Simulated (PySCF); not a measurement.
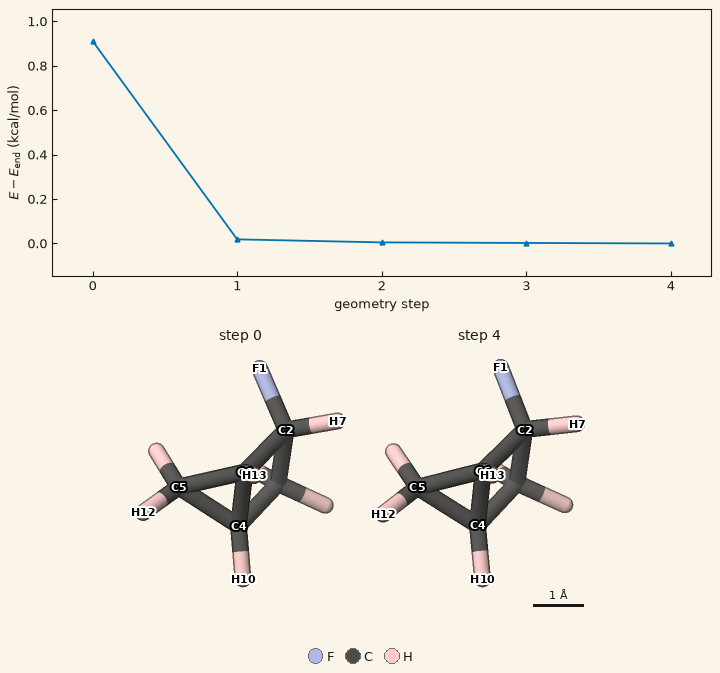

First and last geometry of a relaxation of C₅H₇F, with the history of the run. Style: stick. Shown from a free direction.

The start comes from GFN2-xTB.

These are results of PySCF 2.14.0, density-fitted response routines, PBE0-D3(BJ)/def2-SVP geometry optimisation, gas phase, not measurements. 

What do the curves and the structures tell?

It converged. After 4 geometry steps the energy has fallen by 0.91 kcal/mol. An H atom moves most after the best rigid fit: 0.059 Å. By element the largest moves are H 0.059 Å, F 0.046 Å, C 0.031 Å. Near-neighbour distances that change, for instance: C–C 1.512 → 1.527 Å, C–H 1.080 → 1.096 Å, C–C 1.518 → 1.512 Å, C–F 1.377 → 1.372 Å. Bond angles that change, for instance: C–C–H 114.7° → 112.7°.

Run time: the PBE0-D3(BJ)/def2-SVP geometry optimisation behind this (13 atoms in its input) took 16 s on one thread of Intel Xeon 6975P-C, with a peak memory of 0.49 GiB. The host was shared, so the time is rough.
